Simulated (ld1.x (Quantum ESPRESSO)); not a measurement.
Tb: pseudopotential generation

Terbium (Tb, Z = 65), core [Kr] 4d10 5s2, reference valence 4f9 5p6 5d0.5 6s1.5 6p0, valence charge 17. Level asked for: ultrasoft potential, LDA (PZ), scalar-relativistic, made with ld1.x (Quantum ESPRESSO) 7.5.

### Input file
```
 &input
   title='Tb', zed=65., rel=1, dft='PZ', iswitch=3,
   config='[Xe] 4f9 5d0.5 6s1.5 6p0',
   nld=4, rlderiv=4.05, eminld=-4.0, emaxld=5.0, deld=0.02
 /
 &inputp
   pseudotype=3, tm=.true., lloc=-2, rcloc=2.30,
   nlcc=.true., rcore=1.25,
   which_augfun='PSQ', rmatch_augfun=0.80,
   file_pseudopw='Tb.UPF', file_wfcaegen='ae.wfc', file_wfcncgen='nc.wfc', file_beta='beta', file_chi='chi', file_wfcusgen='us.wfc'
 /
8
6S  1  0   1.50   0.00  2.80  3.60  0.0
6S  1  0   0.00   0.15  2.80  3.60  0.0
5P  2  1   6.00   0.00  2.20  2.75  0.0
6P  3  1   0.00   0.00  2.20  2.75  0.0
5D  3  2   0.50   0.00  2.75  3.75  0.0
5D  3  2   0.00   1.25  2.75  3.75  0.0
4F  4  3   9.00   0.00  0.95  1.20  0.0
4F  4  3   0.00   2.65  0.95  1.20  0.0
 &test
   configts(1)='4f9 5p6 5d0.5 6s1.5 6p0'
 /
```

Launched with:
```bash
ld1.x < Tb.in > Tb.out
```

### Log
```
     Program LD1 v.7.5
     --------------------------- All-electron run ----------------------------

     Tb
     scalar relativistic calculation

     atomic number is 65.00
     dft =PZ   lsd =0 sic =0 latt =0  beta=0.20 tr2=1.0E-14
     Exchange-correlation= PZ
                           (   1   1   0   0   0   0   0)
     mesh =1263 r(mesh) =  99.54529 a.u. xmin = -7.00 dx = 0.01250
     1 Ry =  13.60569312 eV, c = 137.03599908

     n l     nl                  e(Ry)          e(Ha)          e(eV)
     1 0     1S 1( 2.00)     -3808.2151     -1904.1076    -51813.4064
     2 0     2S 1( 2.00)      -631.3313      -315.6657     -8589.7003
     2 1     2P 1( 6.00)      -561.2201      -280.6101     -7635.7886
     3 0     3S 1( 2.00)      -139.9596       -69.9798     -1904.2474
     3 1     3P 1( 6.00)      -118.3394       -59.1697     -1610.0895
     4 0     4S 1( 2.00)       -27.6503       -13.8251      -376.2014
     4 1     4P 1( 6.00)       -20.5280       -10.2640      -279.2980
     3 2     3D 1(10.00)       -90.1126       -45.0563     -1226.0447
     5 0     5S 1( 2.00)        -3.4602        -1.7301       -47.0784
     5 1     5P 1( 6.00)        -1.7960        -0.8980       -24.4358
     4 2     4D 1(10.00)       -10.7524        -5.3762      -146.2937
     4 3     4F 1( 9.00)        -0.2014        -0.1007        -2.7401
     5 2     5D 1( 0.50)        -0.0894        -0.0447        -1.2163
     6 0     6S 1( 1.50)        -0.2723        -0.1362        -3.7050
     6 1     6P 1( 0.00)        -0.0863        -0.0431        -1.1737

     final scf error:  6.5E-15 reached in  33 iterations

     Etot =  -23402.346644 Ry,  -11701.173322 Ha, -318405.146795 eV

     Ekin =   25183.984126 Ry,   12591.992063 Ha,  342645.559632 eV
     Encl =  -57211.206892 Ry,  -28605.603446 Ha, -778398.124175 eV
     Eh   =    9121.183072 Ry,    4560.591536 Ha,  124100.017793 eV
     Exc  =    -496.306949 Ry,    -248.153475 Ha,   -6752.600045 eV

     normalization and overlap integrals

     s(1S/1S) =  1.000000  <r> =   0.0215  <r2> =    0.0006  r(max) =   0.0136
     s(2S/2S) =  1.000000  <r> =   0.0916  <r2> =    0.0099  r(max) =   0.0772
     s(2P/2P) =  1.000000  <r> =   0.0809  <r2> =    0.0080  r(max) =   0.0632
     s(3S/3S) =  1.000000  <r> =   0.2396  <r2> =    0.0656  r(max) =   0.2205
     s(3P/3P) =  1.000000  <r> =   0.2383  <r2> =    0.0658  r(max) =   0.2150
     s(4S/4S) =  1.000000  <r> =   0.5417  <r2> =    0.3314  r(max) =   0.5031
     s(4P/4P) =  1.000000  <r> =   0.5739  <r2> =    0.3749  r(max) =   0.5289
     s(3D/3D) =  1.000000  <r> =   0.2166  <r2> =    0.0551  r(max) =   0.1761
     s(5S/5S) =  1.000000  <r> =   1.3266  <r2> =    1.9845  r(max) =   1.1772
     s(5P/5P) =  1.000000  <r> =   1.5785  <r2> =    2.8460  r(max) =   1.3507
     s(4D/4D) =  1.000000  <r> =   0.6240  <r2> =    0.4523  r(max) =   0.5491
     s(4F/4F) =  1.000000  <r> =   0.9130  <r2> =    1.1799  r(max) =   0.5561
     s(5D/5D) =  1.000000  <r> =   3.5653  <r2> =   16.4605  r(max) =   2.1992
     s(6S/6S) =  1.000000  <r> =   4.1672  <r2> =   19.8274  r(max) =   3.4925
     s(6P/6P) =  1.000000  <r> =   6.0316  <r2> =   42.0516  r(max) =   4.9561

     ------------------------ End of All-electron run ------------------------

     --------------------- Generating US pseudopotential ---------------------

      Generating local potential from pseudized AE potential:
      Matching radius rcloc =   2.3000
      Enforcing V''(0)=0 (lloc=-2)

      Local pseudo, rcloc= 2.283 Estimated cut-off energy=     6.17 Ry

      Computing core charge for nlcc:

       r > 1.25 : true rho core
       r < 1.25 : rho core = a sin(br)/r    a=   4.94  b=   2.06

      Integrated core pseudo-charge :   4.42
      Wfc-us  6S rcutus= 3.581  Estimated cut-off energy=     9.65 Ry
      Wfc-us  6S rcutus= 3.581  Estimated cut-off energy=     4.24 Ry
      Wfc-us  5P rcutus= 2.720  Estimated cut-off energy=    11.66 Ry
      Wfc-us  6P rcutus= 2.720  Estimated cut-off energy=    21.83 Ry
      Wfc-us  5D rcutus= 3.764  Estimated cut-off energy=     8.05 Ry
      Wfc-us  5D rcutus= 3.764  Estimated cut-off energy=     7.54 Ry
      Wfc-us  4F rcutus= 1.192  Estimated cut-off energy=   111.11 Ry
      Wfc-us  4F rcutus= 1.192  Estimated cut-off energy=   176.89 Ry

 %%%%%%%%%%%%%%%%%%%%%%%%%%%%%%%%%%%%%%%%%%%%%%%%%%%%%%%%%%%%%%%%%%%%%%%%%%%%%%
     Error in routine find_q (1):
     problem finding q
 %%%%%%%%%%%%%%%%%%%%%%%%%%%%%%%%%%%%%%%%%%%%%%%%%%%%%%%%%%%%%%%%%%%%%%%%%%%%%%

     stopping ...
```

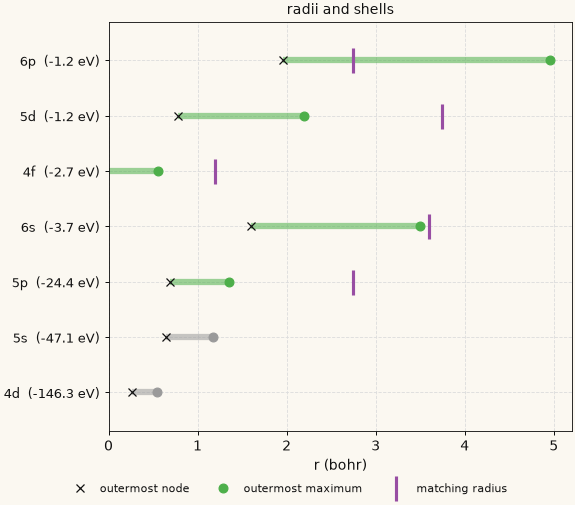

Figure 1. Outer shells of the all-electron reference atom: each bar runs from the outermost node (or the nucleus) to the outermost maximum of u(r); the tick is the radius chosen for the pseudo-wave. Shells without a tick have no pseudo-wave of their own. Levels, nodes and maxima are from ld1.x, scalar-relativistic.

- Radii against the shells: 5p: 2.75 bohr, outside the maximum; 6s: 3.60 bohr, outside the maximum; 4f: 1.20 bohr, outside the maximum; 5d: 3.75 bohr, outside the maximum; 6p: 2.75 bohr, between node and maximum.

### What the run reported

| quantity | value |
| --- | --- |
| outcome | ended with an error |
| hardware | 1 CPU thread, shared host |

### What went wrong

The generator stopped with the message “find_q: problem finding q”. In words: no Bessel wave vectors were found that match the logarithmic derivative at the chosen radius.

Time and hardware: the calculation behind this lasted 0.16 s of wall time on one thread (processor not recorded).
